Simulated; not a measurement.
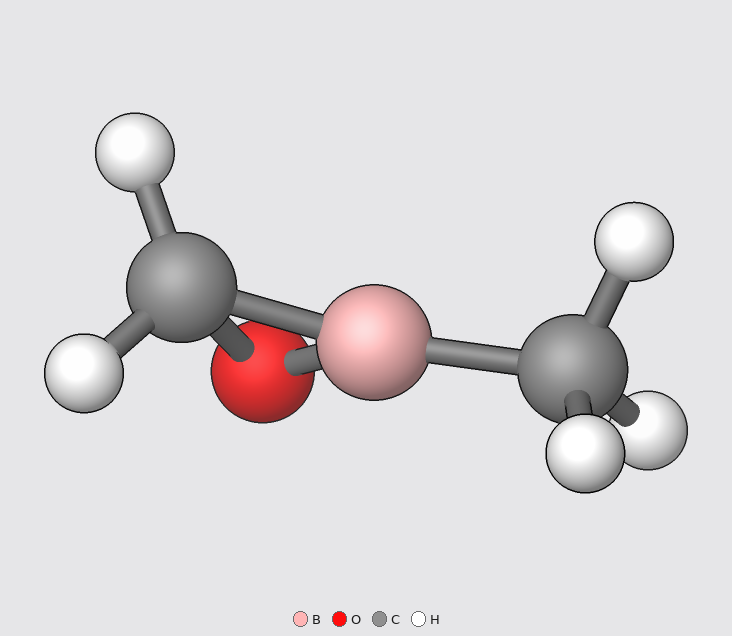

The picture shows a molecular structure as a ball-and-stick model. Every bond is drawn as one stick, whatever its order.

What is the molecular formula?

C₂H₅BO, 9 atoms: 2 carbon, 5 hydrogen, 1 boron and 1 oxygen.

Which point group does it belong to?

Cs.

More results for the same structure follow; atom numbers are the same in all pictures, views and colours differ. Computed geometry: PBE0-D4/def2-TZVP optimisation.

## Electronic properties

Level of theory: RKS PBE0-D4/def2-TZVPP.

Estimate the dispersion correction.

−9.6 kJ/mol.

Estimate the HOMO energy (Kohn–Sham orbital).

−7.88 eV.

Estimate the HOMO–LUMO gap.

8.22 eV.

## Dipole moment

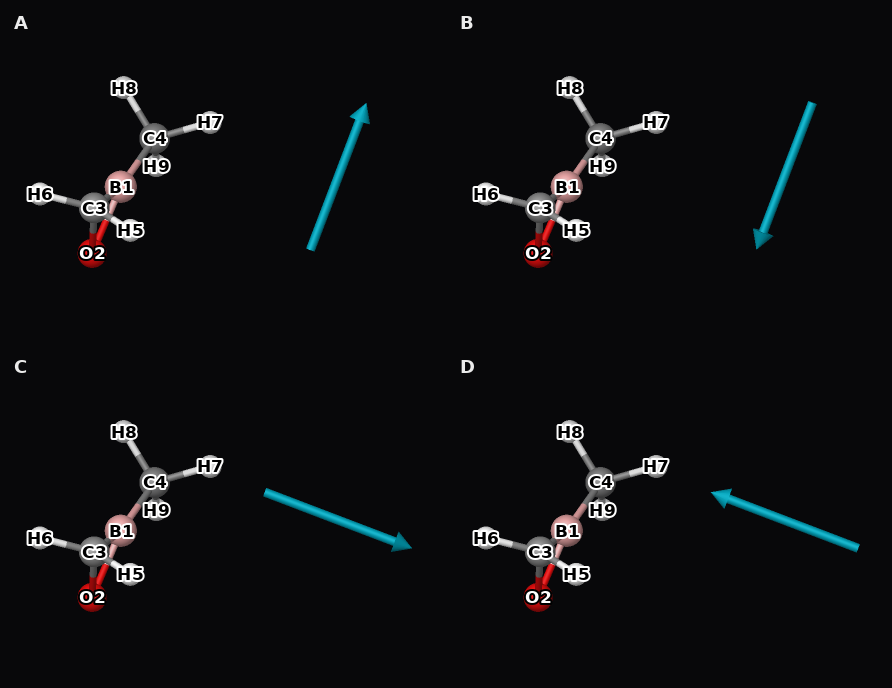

The same molecule four times, each with an arrow. Properties computed with RKS PBE0-D4/def2-TZVP.

Which arrow points along the dipole moment, from the negative to the positive end?

A. The dipole moment is 1.65 D; it points from the side of O2 to the side of H7, H8 (the outermost atoms at the two ends).

## Vibrations

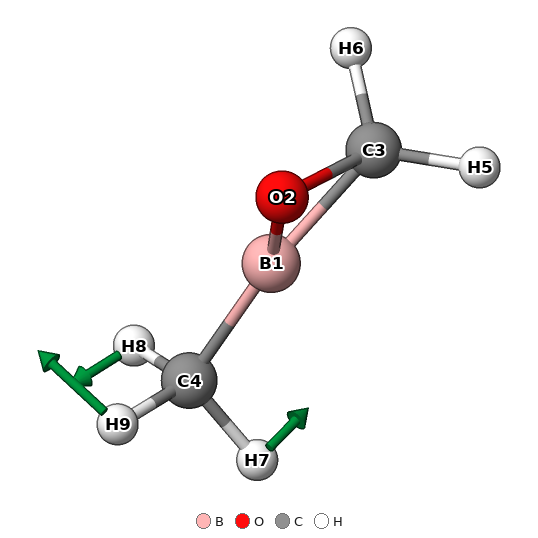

The arrows show one normal mode. Harmonic vibrations computed with RKS PBE0-D4/def2-TZVP at a stationary point of the same level.

Describe the motion.

Mostly H–C–H bending.

Estimate its harmonic wavenumber.

1451 cm⁻¹; it is mode 14 of 21 counted from the lowest.

Wall times with 9 atoms in the input: PBE0-D4/def2-TZVPP, 1.4 s; PBE0-D4/def2-TZVP relaxation, 9 s; PBE0-D4/def2-TZVP vibrational analysis, 58 s. They ran on 4 threads of Arm Neoverse V1. Launch command: `dft run in.yaml --threads 4 --pin off --events-out ev --progress --plain --max-ram 9574MiB`. The times give a sense of scale, and aren't a controlled comparison. The hosts were shared, and the program was a development build.
